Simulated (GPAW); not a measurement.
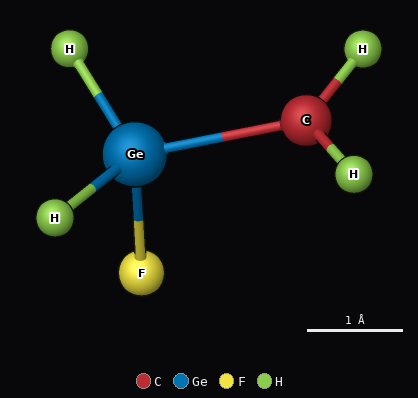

Figure 1. The input geometry (ball-and-stick view, seen at a tilt). Sticks mark near contacts. Bond lengths as drawn: C–Ge 1.91 Å, C–H 1.08 Å, F–Ge 1.76 Å and Ge–H 1.50 Å.

# Calculation of the molecule and its ions of CH4FGe

- system: CH4FGe, multiplicity 2, SMILES [CH2][GeH2][F]
- method: PBE/real-space grid, UKS, scalar-relativistic datasets (GPAW 26.7.0)

The geometry comes from this level: GFN2-xTB.

Input (run.py)
```python
from ase import Atoms
from gpaw import GPAW

system = Atoms('CGeFHHHH',
    positions=[[ -0.936600,   0.221800,  -0.691140],
               [  0.648810,  -0.001480,   0.348480],
               [  0.367350,  -1.398720,   1.386300],
               [ -1.085250,  -0.293130,  -1.624840],
               [ -1.757310,   0.837020,  -0.363600],
               [  0.902370,   1.073070,   1.359150],
               [  1.860630,  -0.438560,  -0.414350]])
system.center(vacuum=4.5)

energies = {}
for name, charge, unpaired in [('neutral', 0, 1), ('oxidised', 1, 0)]:
    system.set_initial_magnetic_moments([unpaired / len(system)] * len(system))
    dft = GPAW(mode='fd',
               symmetry='off',
               xc='PBE',
               h=0.18,
               occupations={'name': 'fermi-dirac', 'width': 0.01, 'fixmagmom': unpaired > 0},
               charge=charge,
               maxiter=100,
               txt=f'{name}.txt')
    system.calc = dft
    energies[name] = system.get_potential_energy()
    print(f'{name:10} {energies[name]:12.5f} eV')

ip = energies['oxidised'] - energies['neutral']
print(f'Vertical IP             {ip:.3f} eV')
```

Launch command:
```bash
python run.py
```

The program's output
```
neutral       -30.12331 eV
oxidised      -20.08355 eV
Vertical IP             10.040 eV
```

Summary

| quantity | value |
| --- | --- |
| outcome | converged |
| ionisation energy | 10.04 eV |
| hardware | 1 thread of AMD EPYC (Zen 3), 189 GiB of memory available, shared host |
| wall time | 6.1 min |
| peak memory | 1.4 GiB |
